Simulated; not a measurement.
```yaml
atoms:
  - { symbol: C, position_ang: [0.7444, 0.3601, -1.4720] }
  - { symbol: C, position_ang: [0.1798, -0.8297, -1.2217] }
  - { symbol: Al, position_ang: [-0.3769, -1.2720, 0.5813] }
  - { symbol: H, position_ang: [1.0769, 0.6637, -2.4642] }
  - { symbol: H, position_ang: [0.9021, 1.0951, -0.6842] }
  - { symbol: H, position_ang: [-0.1273, -0.1703, 1.6965] }
  - { symbol: H, position_ang: [0.0634, -1.4998, -2.0748] }
  - { symbol: H, position_ang: [-1.0499, -2.6643, 0.9360] }
```

Geometry: r2SCAN-D4/def2-TZVP.

These are results of isolated molecule in a Gaussian basis; Kohn-Sham density functional theory, functional PBE0, not measurements.

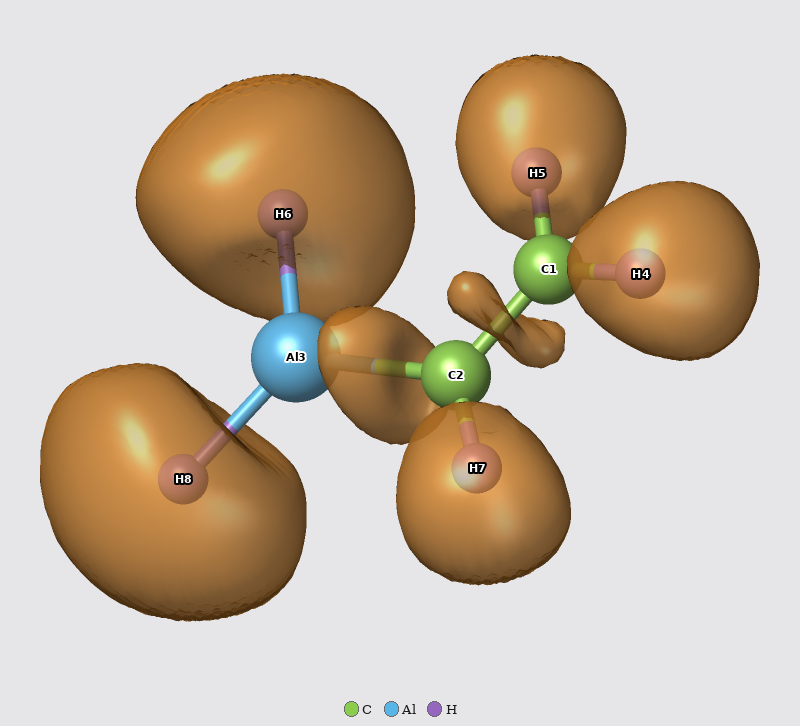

C2H5Al. Isosurface of the electron localisation function at 0.85 (orange), seen at a tilt. Only the valence region is drawn (cores and ρ < 0.01 e/Å³ removed).

**Describe the localisation domains.**

The ELF exceeds this value in one region between bonded Al–C atoms (shared pairs), one region between bonded C–C atoms (shared pairs) and five regions around hydrogen nuclei.

Values along some short contacts:
C–C (1.34 Å): the ELF peaks at about 0.90 between the atoms; a short, multiple covalent bond. C–Al (1.94 Å): the ELF peaks at about 0.95 between the atoms: a shared but strongly polarised pair.

The run behind this (8 atoms in its input) took 5.4 s of wall time on 2 threads of Intel Xeon at 2.5 GHz (Skylake/Cascade Lake). Command: `dft run input.yaml --threads 2 --pin off --max-ram 4350MiB --events-out events.jsonl --progress --plain --runs-dir runs`. The host was shared, so the time is rough. The program was a development build.
